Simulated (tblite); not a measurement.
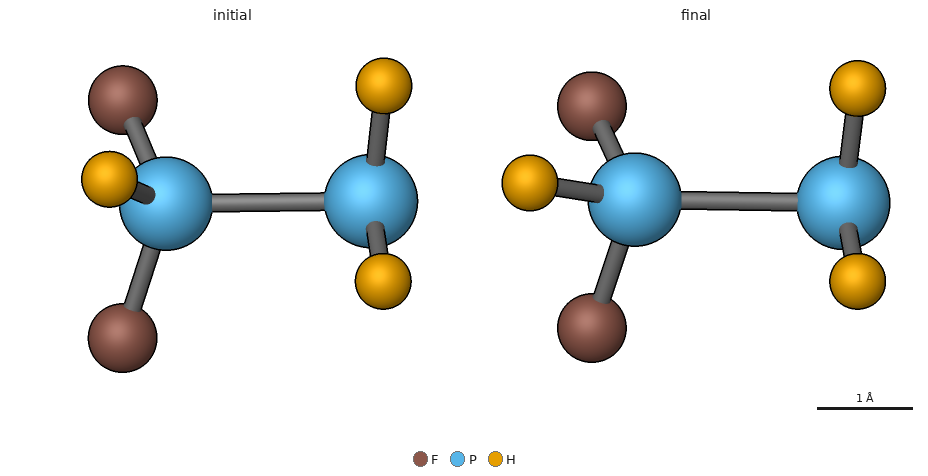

The structure of P2H3F2 (charge +1) before (left) and after (right) a relaxation, at one scale.

A ball-and-stick model, seen at a tilt.

Theory: tblite 0.8.0, GFN2-xTB geometry optimisation, gas phase. 

Q: What changed between the two?

A: The largest move after the best rigid fit is that of an H atom, 0.50 Å. By element the largest moves are H 0.50 Å, P 0.23 Å, F 0.14 Å. Among the contacts that change: P–P 2.160 → 2.201 Å, H–P 1.428 → 1.404 Å, F–P 1.563 → 1.568 Å. Among the angles between lasting bonds that change: P–P–H 111.4° → 146.2°, F–P–H 109.7° → 97.8°, F–P–H 109.1° → 97.7°. Over 24 geometry steps the energy falls by 58.7 kJ/mol. Cost: 0.09 s on 1 thread of Arm Neoverse V1, with other jobs on the host.
